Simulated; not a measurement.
# Ca(100) slab, 3 layers: phonons and vibrational spectra

Task: relax Ca(100) slab, 3 layers, then find its harmonic phonons.

Main program and level: unnamed code; DFT PBE, scalar-relativistic, plane waves, PAW.

## Step 1: Set-up

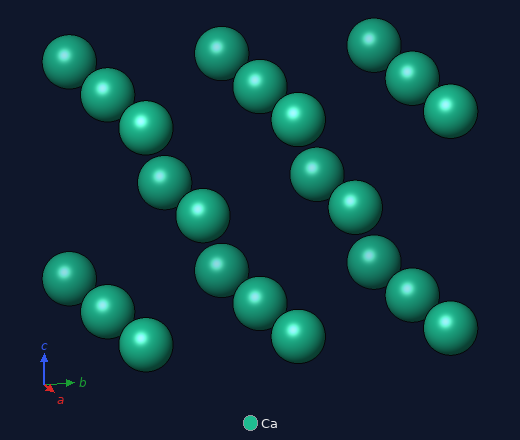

The starting structure, seen slightly off an axis (calcium teal). 2×2×1 cells are drawn. Some periodic images of atoms are drawn too.

The cell holds 3 atoms: 3 Ca. Its edges and angles: a = 3.889 Å, b = 3.889 Å, c = 18.500 Å, α = 90.0°, β = 90.0°, γ = 90.0°. Vacuum lies along c.

## Step 2: Bringing the structure to rest

The cell and atoms are relaxed, since residual forces and stress would shift the frequencies.

The program solves this slab on a cell height of its own, 34.8 Å, in place of the one typed.

Contents of input.yaml:

```yaml
crystal:
  lattice:
    - [2.75, 2.75, 0.0]
    - [-2.75, 2.75, 0.0]
    - [0.0, 0.0, 18.5]
  atoms:
    - { symbol: Ca, position: [0.0, 0.0, 0.351351] }
    - { symbol: Ca, position: [0.5, 0.5, 0.5] }
    - { symbol: Ca, position: [0.0, 0.0, 0.648649] }
  periodic: [true, true, false]
kpoints:
  mp_grid: { grid: [10, 10, 1] }
hamiltonian:
  xc: pbe
scf:
  occupations: { method: gaussian, width: 0.1 }
output:
  forces: true
  stress: true
  eigenvalues: true
relax:
  adjacent_minimum: "off"
  f_tol: 0.005
  max_steps: 80
  cell: { stress_2d_tol: 0.02 }
```

Command:

```
$ dft run input.yaml --threads 8 --pin off --max-ram 14336MiB --backend cpu --events-out ev --progress --plain --runs-dir out
```

Numbers of over 12 decimals in the logs are rounded to 6 here.

The program printed:

```text
Warning: crystal.periodic: the lattice vector that does not repeat stood 0.000° off the slab's normal, 18.500 Å along it as the deck builds it. The run solves the slab on a vector along the normal, 34.800 Å long, with every atom where it was (on the deck's vector they left 13.00 Å outside them, and the widest stretch free of ions among them is 2.75 Å). A fractional position that the run reports is one of the run's ce [...]
crystal.periodic: the lattice vector that does not repeat stood 0.000° off the slab's normal, 18.500 Å along it as the deck builds it. The run solves the slab on a vector along the normal, 34.800 Å long, with every atom where it was (on the deck's vector they left 13.00 Å outside them, and the widest stretch free of ions among them is 2.75 Å). A fractional position that the run reports is one of the run's cell, which [...]
Engine: dft, aarch64-unknown-linux-gnu
Pseudopotentials: kind: paw
Pseudopotential: Ca, paw, valence charge 10, recommended cutoff 420 eV (normal), Ca.paw
Functional definition: PBE
  parameter kappa = 0.804
  parameter beta = 0.066725
  exchange = pbe_x(kappa = kappa, mu = beta*pi^2/3)
  correlation = pbe_c(beta = beta)
Crystal: 3 atoms, lattice volume = 526.350 Å³
Basis set: ecut = 420 eV, 10389 PW (Γ), exchange–correlation on 54×54×480 points (8 copies of the dense FFT grid, shifted against one another)
Bands: 19, of which v1, the nominal top of the filled ones, is band 15 counted from 1 (14 counted from 0)
Symmetry: 16 space group operations
Space group: P4/mmm (ITA 123), of the structure as read, at distance tolerance 8.1e-5 Å
k-points: 21 of 100
Non-local potential: Ca, projectors of the file, l = 0: 3, l = 1: 2, l = 2: 2
PAW form: soft (Blöchl's): semilocal exchange-correlation on the pseudo side does not see the compensation charge
PAW one-centre angular grid: Ca, 110 points (default); XC on 64 Gauss nodes
Initial density: superposition of atomic densities (neutral atoms: chi_scale 0, normalization atom), corrected by the library's trained network
Initial wavefunctions: pseudopotential atomic-orbital guess
Functional: x = pbe(κ = 0.804, μ = 0.219515), c = pbe(β = 0.066725)
SCF iter   1: F=—  HF=-5449.729834 eV  |F-HF|=—  |Δ(HF+E_count)|=         —  Δρ=1.26e-3  dr2=1.05e-1  ethr=1.77e-3  ⟨swp⟩=17.0  Hψ=4027  notcnv=0
preconditioner: auto → LDOS  [metal: Δε(μ)=0.022 eV  Ē_g=1.927 eV  σ=0.100 eV  W_gap=0.12  n_scr=38 (ndim 8)  ℏωp=4.0 eV  f_vac=0.682  D(μ)=4.36/eV (n_scr^D=12)  β→1.0]
SCF iter   2: F=—  HF=-5449.721431 eV  |F-HF|=—  |Δ(HF+E_count)|=   8.40e-3  Δρ=5.52e-4  dr2=4.02e-3  ethr=3.51e-4  ⟨swp⟩=2.0  Hψ=656  notcnv=0
SCF iter   3: F=—  HF=-5449.721521 eV  |F-HF|=—  |Δ(HF+E_count)|=   9.02e-5  Δρ=3.06e-4  dr2=1.75e-3  ethr=1.34e-5  ⟨swp⟩=2.3  Hψ=682  notcnv=0
SCF iter   4: F=—  HF=-5449.721322 eV  |F-HF|=—  |Δ(HF+E_count)|=   1.99e-4  Δρ=7.15e-5  dr2=2.54e-4  ethr=5.84e-6  ⟨swp⟩=2.5  Hψ=656  notcnv=0
SCF iter   5: F=—  HF=-5449.721308 eV  |F-HF|=—  |Δ(HF+E_count)|=   1.40e-5  Δρ=2.21e-5  dr2=1.45e-5  ethr=8.47e-7  ⟨swp⟩=1.7  Hψ=421  notcnv=0
SCF iter   6: F=—  HF=-5449.721102 eV  |F-HF|=—  |Δ(HF+E_count)|=   2.06e-4  Δρ=4.54e-6  dr2=1.80e-7  ethr=4.83e-8  ⟨swp⟩=2.4  Hψ=505  notcnv=0
SCF iter   7: F=-5449.721102 eV  HF=-5449.721102 eV  |F-HF|=4.26e-9  |Δ(HF+E_count)|=   1.61e-7  Δρ=9.69e-7  dr2=1.11e-8  ethr=3.33e-10  ⟨swp⟩=11.1  Hψ=2384  notcnv=0
SCF 1 converged in 7 iterations: F = -5449.721102 eV  dr2 = 1.11e-8
  greatest PAW one-centre occupation: 0.996 electrons in one spin orbital (limit 2), on the Ca atom at site 2 (counted from 0), in its partial waves of l = 0
relax step   1: F+E_penalty+E_count = -5449.72110195 eV  Δ(F+E_penalty+E_count) = +0.000e0 eV  max|allowed force component| = 6.218e-2 eV/Å  Δτ_max = 0.0000 Å  P = -0.570 N/m  Ω = 526.350 Å³  fix = [c, alpha, beta]  reactions: c +0.000 N/m  (7 SCF iters, dr2 threshold 1.00e-7 eV, accepted)
Crystal: 3 atoms, lattice volume = 522.419 Å³
Basis set: ecut = 420 eV, 10285 PW (Γ), exchange–correlation on 54×54×480 points (8 copies of the dense FFT grid, shifted against one another)
Initial density: handed on by an earlier stage of this run
Initial wavefunctions: those handed on with the density
iter 1 solved again at ethr=2.66e-5 eV; its pass at ethr=3.10e-3 eV (dr2=7.97e-3 eV) is discarded
SCF iter   1: F=—  HF=-5449.727587 eV  |F-HF|=—  |Δ(HF+E_count)|=         —  Δρ=3.45e-4  dr2=9.20e-3  ethr=2.66e-5  ⟨swp⟩=3.7  Hψ=3341  notcnv=0
preconditioner: auto → LDOS  [metal: Δε(μ)=0.052 eV  Ē_g=1.950 eV  σ=0.100 eV  W_gap=0.28  n_scr=38 (ndim 8)  ℏωp=4.0 eV  f_vac=0.685  D(μ)=3.70/eV (n_scr^D=12)  β→1.0]
SCF iter   2: F=—  HF=-5449.726847 eV  |F-HF|=—  |Δ(HF+E_count)|=   7.40e-4  Δρ=2.31e-4  dr2=1.47e-3  ethr=2.66e-5  ⟨swp⟩=2.3  Hψ=521  notcnv=0
SCF iter   3: F=—  HF=-5449.726707 eV  |F-HF|=—  |Δ(HF+E_count)|=   1.40e-4  Δρ=9.35e-5  dr2=1.54e-4  ethr=4.90e-6  ⟨swp⟩=2.0  Hψ=647  notcnv=0
SCF iter   4: F=—  HF=-5449.726490 eV  |F-HF|=—  |Δ(HF+E_count)|=   2.17e-4  Δρ=2.27e-5  dr2=8.44e-6  ethr=5.13e-7  ⟨swp⟩=2.2  Hψ=658  notcnv=0
SCF iter   5: F=—  HF=-5449.726492 eV  |F-HF|=—  |Δ(HF+E_count)|=   1.78e-6  Δρ=7.37e-6  dr2=5.42e-7  ethr=2.81e-8  ⟨swp⟩=2.3  Hψ=587  notcnv=0
SCF iter   6: F=-5449.726492 eV  HF=-5449.726492 eV  |F-HF|=3.70e-8  |Δ(HF+E_count)|=   1.25e-8  Δρ=1.72e-6  dr2=2.46e-8  ethr=1.00e-9  ⟨swp⟩=10.0  Hψ=2187  notcnv=0
SCF 2 converged in 6 iterations: F = -5449.726492 eV  dr2 = 2.46e-8
relax step   2: F+E_penalty+E_count = -5449.72649180 eV  Δ(F+E_penalty+E_count) = -5.390e-3 eV  max|allowed force component| = 2.998e-2 eV/Å  Δτ_max = 0.0211 Å  P = -0.394 N/m  Ω = 522.419 Å³  energy of the carried Pulay correction = +3.812e-5 eV  fix = [c, alpha, beta]  reactions: c +0.000 N/m  (6 SCF iters, dr2 threshold 3.00e-7 eV, accepted)
Crystal: 3 atoms, lattice volume = 515.916 Å³
Basis set: ecut = 420 eV, 10125 PW (Γ), exchange–correlation on 54×54×480 points (8 copies of the dense FFT grid, shifted against one another)
iter 1 solved again at ethr=3.42e-5 eV; its pass at ethr=3.10e-3 eV (dr2=1.03e-2 eV) is discarded
SCF iter   1: F=—  HF=-5449.731379 eV  |F-HF|=—  |Δ(HF+E_count)|=         —  Δρ=3.55e-4  dr2=1.09e-2  ethr=3.42e-5  ⟨swp⟩=2.1  Hψ=3296  notcnv=0
preconditioner: auto → LDOS  [metal: Δε(μ)=0.050 eV  Ē_g=1.957 eV  σ=0.100 eV  W_gap=0.27  n_scr=38 (ndim 8)  ℏωp=4.0 eV  f_vac=0.688  D(μ)=3.69/eV (n_scr^D=12)  β→1.0]
SCF iter   2: F=—  HF=-5449.730420 eV  |F-HF|=—  |Δ(HF+E_count)|=   9.59e-4  Δρ=2.24e-4  dr2=1.56e-3  ethr=3.42e-5  ⟨swp⟩=2.0  Hψ=468  notcnv=0
SCF iter   3: F=—  HF=-5449.730289 eV  |F-HF|=—  |Δ(HF+E_count)|=   1.30e-4  Δρ=8.77e-5  dr2=1.53e-4  ethr=5.21e-6  ⟨swp⟩=2.0  Hψ=640  notcnv=0
SCF iter   4: F=—  HF=-5449.730080 eV  |F-HF|=—  |Δ(HF+E_count)|=   2.10e-4  Δρ=2.29e-5  dr2=7.40e-6  ethr=5.12e-7  ⟨swp⟩=2.2  Hψ=642  notcnv=0
SCF iter   5: F=—  HF=-5449.730082 eV  |F-HF|=—  |Δ(HF+E_count)|=   1.88e-6  Δρ=6.25e-6  dr2=3.39e-7  ethr=2.47e-8  ⟨swp⟩=2.6  Hψ=604  notcnv=0
SCF iter   6: F=-5449.730082 eV  HF=-5449.730082 eV  |F-HF|=2.42e-8  |Δ(HF+E_count)|=   7.69e-8  Δρ=1.39e-6  dr2=2.10e-8  ethr=5.40e-10  ⟨swp⟩=10.6  Hψ=2265  notcnv=0
SCF 3 converged in 6 iterations: F = -5449.730082 eV  dr2 = 2.10e-8
relax step   3: F+E_penalty+E_count = -5449.73008166 eV  Δ(F+E_penalty+E_count) = -3.590e-3 eV  max|allowed force component| = 6.837e-3 eV/Å  Δτ_max = 0.0179 Å  P = -0.136 N/m  Ω = 515.916 Å³  energy of the carried Pulay correction = +1.018e-4 eV  fix = [c, alpha, beta]  reactions: c +0.000 N/m  (6 SCF iters, dr2 threshold 1.62e-7 eV, accepted)
[...]
relax step   4: F+E_penalty+E_count = -5449.73081604 eV  Δ(F+E_penalty+E_count) = -7.344e-4 eV  max|allowed force component| = 8.328e-3 eV/Å  Δτ_max = 0.0078 Å  P = -0.022 N/m  Ω = 511.857 Å³  energy of the carried Pulay correction = +1.420e-4 eV  fix = [c, alpha, beta]  reactions: c +0.000 N/m  (6 SCF iters, dr2 threshold 1.91e-8 eV, accepted)
[...]
relax step   5: F+E_penalty+E_count = -5449.73094131 eV  Δ(F+E_penalty+E_count) = -1.253e-4 eV  max|allowed force component| = 5.329e-4 eV/Å  Δτ_max = 0.0093 Å  P = -0.008 N/m  Ω = 510.674 Å³  energy of the carried Pulay correction = +1.537e-4 eV  fix = [c, alpha, beta]  reactions: c +0.000 N/m  (6 SCF iters, dr2 threshold 4.33e-9 eV, accepted)
Initial wavefunctions: pseudopotential atomic-orbital guess (no wavefunctions were taken with the density)
iter 1 solved again at ethr=6.48e-6 eV; its pass at ethr=3.10e-3 eV (dr2=1.94e-3 eV) is discarded
SCF iter   1: F=—  HF=-5449.730975 eV  |F-HF|=—  |Δ(HF+E_count)|=         —  Δρ=1.51e-5  dr2=2.09e-7  ethr=6.48e-6  ⟨swp⟩=3.7  Hψ=4970  notcnv=0
eigensolver tolerance schedule: the retry pair's looser diagonalisation over-reported the residual by 9300.78 of it (diagonalisation noise at an unbounded share of the residual, at the tolerance the schedule requests for it); recorded, not acted on — ethr = c·dr2/N_el stays at c = 1.0e-1
preconditioner: auto → LDOS  [metal: Δε(μ)=0.048 eV  Ē_g=1.955 eV  σ=0.100 eV  W_gap=0.27  n_scr=38 (ndim 8)  ℏωp=4.0 eV  f_vac=0.685  D(μ)=3.98/eV (n_scr^D=12)  β→1.0]
SCF iter   2: F=—  HF=-5449.730792 eV  |F-HF|=—  |Δ(HF+E_count)|=   1.82e-4  Δρ=5.92e-6  dr2=1.93e-7  ethr=6.97e-10  ⟨swp⟩=5.0  Hψ=1301  notcnv=0
SCF iter   3: F=—  HF=-5449.730792 eV  |F-HF|=—  |Δ(HF+E_count)|=   4.58e-8  Δρ=1.22e-6  dr2=6.21e-9  ethr=6.42e-10  ⟨swp⟩=2.1  Hψ=644  notcnv=0
SCF iter   4: F=—  HF=-5449.730792 eV  |F-HF|=—  |Δ(HF+E_count)|=  5.80e-10  Δρ=4.81e-7  dr2=2.33e-9  ethr=2.07e-11  ⟨swp⟩=2.3  Hψ=688  notcnv=0
SCF iter   5: F=—  HF=-5449.730792 eV  |F-HF|=—  |Δ(HF+E_count)|=  7.99e-10  Δρ=1.54e-7  dr2=2.33e-10  ethr=7.78e-12  ⟨swp⟩=2.1  Hψ=653  notcnv=0
SCF iter   6: F=—  HF=-5449.730792 eV  |F-HF|=—  |Δ(HF+E_count)|=  3.06e-10  Δρ=3.79e-8  dr2=1.83e-11  ethr=1.00e-12  ⟨swp⟩=2.2  Hψ=665  notcnv=0
SCF iter   7: F=—  HF=-5449.730792 eV  |F-HF|=—  |Δ(HF+E_count)|=  1.11e-10  Δρ=1.56e-8  dr2=2.87e-12  ethr=1.00e-12  ⟨swp⟩=1.0  Hψ=399  notcnv=0
SCF iter   8: F=-5449.730792 eV  HF=-5449.730792 eV  |F-HF|=3.46e-11  |Δ(HF+E_count)|=  2.36e-11  Δρ=2.39e-9  dr2=8.83e-14  ethr=1.00e-12  ⟨swp⟩=9.4  Hψ=2170  notcnv=0
SCF 6 converged in 8 iterations: F = -5449.730792 eV  dr2 = 8.83e-14
relax step   6: F+E_penalty+E_count = -5449.73079233 eV  Δ(F+E_penalty+E_count) = +1.490e-4 eV  max|allowed force component| = 4.940e-4 eV/Å  Δτ_max = 0.0000 Å  P = -0.008 N/m  Ω = 510.674 Å³  fix = [c, alpha, beta]  reactions: c +0.000 N/m  stress off target by 8.41e-3 N/m on what of the cell is left free  SCF on the basis re-selected at this cell (its energy is not comparable with the rows above)  (8 SCF iters)
basis re-selected at this cell: Δ(F+E_penalty+E_count) = +1.490e-4 eV, ΔP = -0.000 N/m vs the last step (what re-selecting the basis moved, of the pressure what is left beyond the Pulay correction that the steps carried, after the strain that the cell walked since its last selection, with what the two solves' SCF thresholds leave and, on support functions, any second-order correction that the steps lacked; it is no m [...]
SCF converged after 8 iterations
Free energy (F): -5449.730792 eV
Harris-Foulkes:  -5449.730792 eV  (|F-HF|=3.46e-11)
Internal energy: -5449.710880 eV  (E = F + TS)
E sigma→0 (E₀):  -5449.720836 eV
Entropy (-TS):   -0.019912 eV (-6.637 meV/atom)
Fermi energy:    -2.712704 eV
--- Per-component energies (eV) ---
  E_band       = -761.244585
  E_kinetic    = 825.667633
  E_local      = -36253.442683  (includes V_loc(G=0)·N_el)
  E_nonlocal   = 191.131061
  E_hartree    = 17587.906485
  E_xc         = -406.825045
  E_vxc        = -507.002857  (∫ρ·V_xc dr)
  E_paw        = -2574.707390  (= ΣΔE_a)
  E_vpaw       = -193.410722  (= ΣTr[D̂ρ^β])
  E_aug_tail   = -0.000018  (compensation charges beyond the density's cutoff)
  E_ewald      = 15180.559075
  E_smearing   = -0.019912  (= −TS)
  E_closure    = -0.000000  (closes the sum)
  Σ components = -5449.730792   (vs F -5449.730792, Δ=0.00e0)
--- Forces (eV/Å), atoms counted from 1 ---
  atom   1  Ca     0.00000000     0.00000000    -0.00049399
  atom   2  Ca    -0.00000000     0.00000000     0.00000000
  atom   3  Ca     0.00000000     0.00000000     0.00049399
  max |Σ_I F_I| component: 1.08e-19 eV/Å
--- 2D stress c σ (N/m, compression-positive) ---
       -0.008411      -0.000000       0.000000
        0.000000      -0.008411       0.000000
        0.000000       0.000000       0.000000
  P = ½ c Tr σ = -0.0084 N/m
--- Band table (eV; the first three rows and the last of 21) ---
  k-point 0: bands = [... 11 lower, -25.4539, -6.4716, -5.4840, -4.0946, -2.4040, -2.1673, -2.0897, -1.7076]
  k-point 1: bands = [... 11 lower, -25.4532, -6.3547, -5.3725, -3.9916, -2.3596, -2.1263, -2.0696, -1.7042]
  k-point 2: bands = [... 11 lower, -25.4514, -6.0127, -5.0497, -3.6977, -2.2480, -2.2014, -1.9080, -1.7567]
  k-point 20: bands = [... 11 lower, -25.4928, -2.9901, -2.9338, -2.6205, -2.1883, -2.1883, -1.9805, -1.9805]
--- Relaxed structure (5 steps of the walk, 5 accepted, 1 SCFs on fresh bases) ---
  F+E_penalty+E_count = -5449.73079233 eV   max|allowed force component| = 4.940e-4 eV/Å   (the final SCF, on the basis selected at the relaxed cell)
  cell:  # Å, volume = 510.6738 Å³
    - [2.708738, 2.708738, 0.0]
    - [-2.708738, 2.708738, 0.0]
    - [0.0, 0.0, 34.800026]
  atoms:
    - { symbol: Ca, position: [0, 0, 0.187411] }
    - { symbol: Ca, position: [0.5, 0.5, 0.265804] }
    - { symbol: Ca, position: [0, 0, 0.344198] }
```

Wall time 11 s (8 threads of Arm Neoverse V2, shared host); peak memory 0.99 GiB; 80 s of CPU time.

Relaxation path:

```
step  energy less that of the first step (eV)  largest force component (eV/Å)  volume (Å³)
   1                                   0.0000                          0.0622       526.35
   2                                  -0.0054                          0.0300       522.42
   3                                  -0.0090                          0.0068       515.92
   4                                  -0.0097                          0.0083       511.86
   5                                  -0.0098                          0.0005       510.67
  6*                                  -0.0097                          0.0005       510.67
```

Relaxation steps marked * repeat the geometry before them on a plane-wave basis chosen anew for their cell, so energy and pressure can jump there.

Forces are held to the 16 operations that the run works with; a distortion that breaks them can't arise in this run.

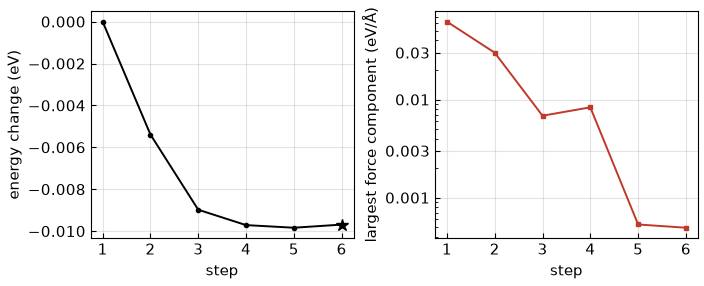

Energy and largest force along the relaxation. Stars mark steps on a basis chosen anew.

```csv
cell as run,before,after,change
a (Å),3.889,3.831,-1.5 %
b (Å),3.889,3.831,-1.5 %
```

The atoms that moved most (Å, along periodic axes as changes of fractional coordinates times the final cell, across vacuum about the mean position):

```
atom     dx     dy      dz  length
 Ca1  0.000  0.000   0.022   0.022
 Ca3  0.000  0.000  -0.022   0.022
```

The relaxed structure:

```cif
data_structure
_symmetry_space_group_name_H-M 'P 1'
_symmetry_Int_Tables_number 1
_cell_length_a 3.8307
_cell_length_b 3.8307
_cell_length_c 34.8000
_cell_angle_alpha 90.000
_cell_angle_beta 90.000
_cell_angle_gamma 90.000
_cell_volume 510.67
loop_
_atom_site_label
_atom_site_type_symbol
_atom_site_fract_x
_atom_site_fract_y
_atom_site_fract_z
_atom_site_occupancy
Ca1 Ca 0.00000 0.00000 0.18741 1
Ca2 Ca 0.50000 0.50000 0.26580 1
Ca3 Ca 0.00000 0.00000 0.34420 1
```

Numbers from this step:

```
gap on the k-mesh : 0 eV
area per atom     : 4.892 Å²
```

The relaxation ends with a largest force component of 4.9e-4 eV/Å.

## Step 3: Tight relaxation

Phonons need a cell at rest on their own settings, so the relaxation is repeated with tight tolerances on forces and stress, using the mesh and the filling of the phonon run that follows.

Contents of input.yaml:

```yaml
crystal:
  lattice:
    - [2.7087381356, 2.7087381356, 0.0]
    - [-2.7087381356, 2.7087381356, 0.0]
    - [0.0, 0.0, 34.800026]
  atoms:
    - { symbol: Ca, position: [0.0, 0.0, 0.1874110172] }
    - { symbol: Ca, position: [0.5, 0.5, 0.2658043991] }
    - { symbol: Ca, position: [0.0, 0.0, 0.344197781] }
  periodic: [true, true, false]
kpoints:
  mp_grid: { grid: [12, 12, 1] }
hamiltonian:
  xc: pbe
scf:
  occupations: { method: methfessel_paxton, width: 0.15 }
output:
  forces: true
  stress: true
  eigenvalues: true
  write_density: true
  write_potential: true
  elf: true
  volumetric_format: npy
relax:
  adjacent_minimum: "off"
  f_tol: 0.001
  max_steps: 60
  cell: { stress_2d_tol: 0.002 }
```

The program printed:

```text
[...]
Crystal: 3 atoms, lattice volume = 510.674 Å³
Basis set: ecut = 420 eV, 9989 PW (Γ), exchange–correlation on 54×54×480 points (8 copies of the dense FFT grid, shifted against one another)
Bands: 19, of which v1, the nominal top of the filled ones, is band 15 counted from 1 (14 counted from 0)
Symmetry: 16 space group operations
[...]
k-points: 28 of 144
[...]
k-point 27: bands = [... 11 lower, -25.4991, -2.9991, -2.9403, -2.6372, -2.1956, -2.1956, -1.9714, -1.9714]
--- Relaxed structure (4 steps of the walk, 4 accepted, 1 SCFs on fresh bases) ---
[...]
cell:  # Å, volume = 507.2203 Å³
    - [2.699563, 2.699563, 0.0]
    - [-2.699563, 2.699563, 0.0]
    - [0.0, 0.0, 34.800026]
  atoms:
    - { symbol: Ca, position: [0, 0, 0.186937] }
    - { symbol: Ca, position: [0.5, 0.5, 0.2658043991] }
    - { symbol: Ca, position: [0, 0, 0.344672] }
[key lines of the parts left out:]
SCF converged after 9 iterations
Free energy (F): -5449.721783 eV
Fermi energy:    -2.714091 eV
P = ½ c Tr σ = -0.0016 N/m
```

Elapsed: 13 s, on 8 threads; peak memory 1 GiB.

Relaxation path:

| step | energy less that of the first step (eV) | largest force component (eV/Å) | volume (Å³) |
| --- | --- | --- | --- |
| 1 | 0.0000 | 0.0088 | 510.67 |
| 2 | -0.0002 | 0.0045 | 509.94 |
| 3 | -0.0004 | 0.0006 | 506.95 |
| 4 | -0.0004 | 0.0004 | 507.22 |
| 5* | -0.0003 | 0.0004 | 507.22 |

Relaxation steps marked * repeat the geometry before them on a plane-wave basis chosen anew for their cell, so energy and pressure can jump there.

The run keeps the 16 symmetry operations that it works with, so distortions that break them were not tested.

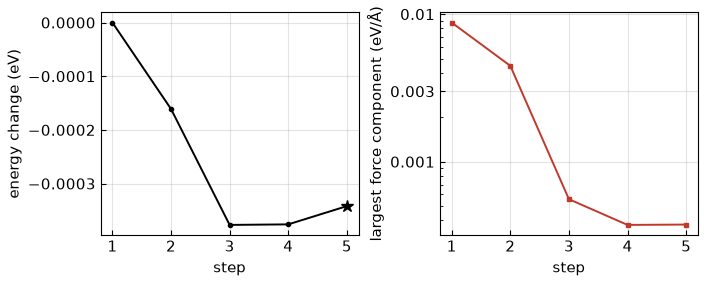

Energy and largest force along the relaxation. Stars mark steps on a basis chosen anew.

| cell as run | before | after | change |
| --- | --- | --- | --- |
| a (Å) | 3.831 | 3.818 | -0.3 % |
| b (Å) | 3.831 | 3.818 | -0.3 % |

The atoms that moved most (Å, along periodic axes as changes of fractional coordinates times the final cell, across vacuum about the mean position):

```
atom     dx     dy      dz  length
 Ca1  0.000  0.000  -0.016   0.016
 Ca3  0.000  0.000   0.016   0.016
```

Final coordinates:

```
Ca
1.0
     2.69956    2.69956    0.00000
    -2.69956    2.69956    0.00000
     0.00000    0.00000   34.80003
Ca
3
Cartesian
  0.0000 0.0000 6.5054
  0.0000 2.6996 9.2500
  0.0000 0.0000 11.9946
```

This step gave:

```yaml
area_per_atom: 4.858 Å²
```

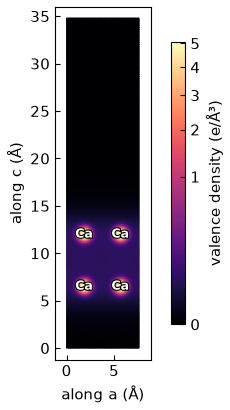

Valence density in the ac plane at fractional y = 0.000, with atoms of Ca within 0.2 Å of it. It is the smooth field of the valence electrons, not physical close to the nuclei. The map starts off the cell's origin, so that atoms lie inside it. The colour scale is stretched toward low values.

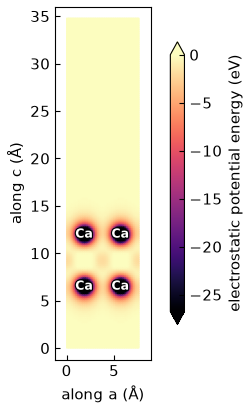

Electrostatic potential energy in the ac plane at fractional y = 0.000, with atoms of Ca within 0.2 Å of it. With pseudopotentials it is smooth inside the atoms' cores, unlike the true potential. The map starts off the cell's origin, so that atoms lie inside it.

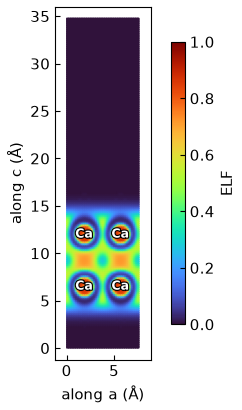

ELF in the ac plane at fractional y = 0.000, with atoms of Ca within 0.2 Å of it. It is the smooth field of the valence electrons, not physical close to the nuclei. The map starts off the cell's origin, so that atoms lie inside it.

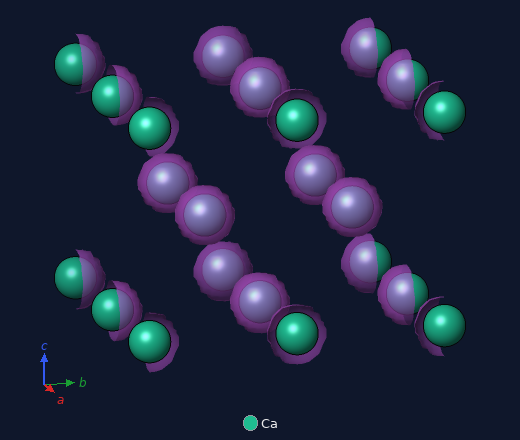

Surface of ELF = 0.79. 2×2×1 cells are drawn.

The largest force component left is 0.38 meV/Å, within the tolerances set.

(Continued in part 2 of 2.)

[Logs are printed without paths, hosts, clocks, repeated set-up lines and the standing remarks that a program may print on its own settings, such as how far it seeks lower states.]

[Hosts, paths, dates, database ids (printed as entryN), source tags and the programs' standing remarks are cut or masked in the printed files.]
